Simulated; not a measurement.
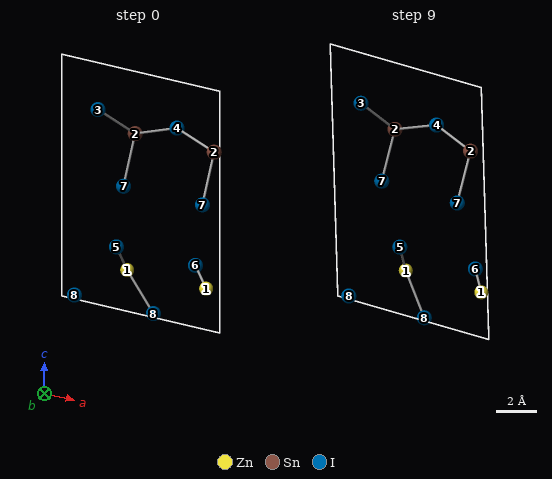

The structure of solid ZnSnI$_{6}$ (built on the MoWO6-8 type type) before (left) and after (right) a relaxation, at one scale.

Style: ball-and-stick. Shown: the conventional cell (2 times the calculation's cell), along the b axis. Lengths and directions refer to the drawn axes.

Level of theory: DFT, r2SCAN+rVV10, plane waves, PAW. Set-up: plane-wave cutoff 500 eV; k-point mesh 4 × 4 × 2; occupations fermi dirac; smearing width 0.03 eV; no spin polarisation; cell and atoms relaxed; force threshold 0.01 eV/Å; at most 120 steps.

Question: Summarise the run.

Answer: The run was cut off at its time limit before the relaxation converged, so the last structure is only a point on the way. After 8 accepted moves (9 points after the start) the energy has fallen by 52.8 meV per cell of the calculation. Largest force component: 0.18 eV/Å at the start, 0.085 eV/Å at the end. The pressure goes from 0.22 to −0.01 GPa. The line search rejected the trial step at point 3 of the run, counted from 0. The largest moves relative to the cell, 0.59 Å, are those of I5 and I6. I5 goes roughly along +a. By element the largest moves are I 0.59 Å, Sn 0.37 Å, Zn 0.34 Å. The drawn cell changes as follows: a 8.181 → 7.927 Å (−3.1 %), b 8.148 → 8.272 Å (+1.5 %), c 12.189 → 12.710 Å (+4.3 %), β 103.2° → 107.8°; the volume changes by +0.3 %. Among the contacts that change: Sn2–I8 3.249 → 3.386 Å, Sn2–I3 2.998 → 2.963 Å, Sn2–I7 2.719 → 2.696 Å, Sn2–I3 (another image) 2.970 → 2.980 Å. Bond angles that change, for instance: Zn1–I8–Sn2 132.5° → 139.7°, I5–Zn1–I6 117.8° → 121.6°, I3–Sn2–I4 86.6° → 83.7°. The space group stays Cm (No. 8). Cost: 7.6 min on 4 threads of Arm Neoverse V1 (shared host), peak memory 2 GiB.
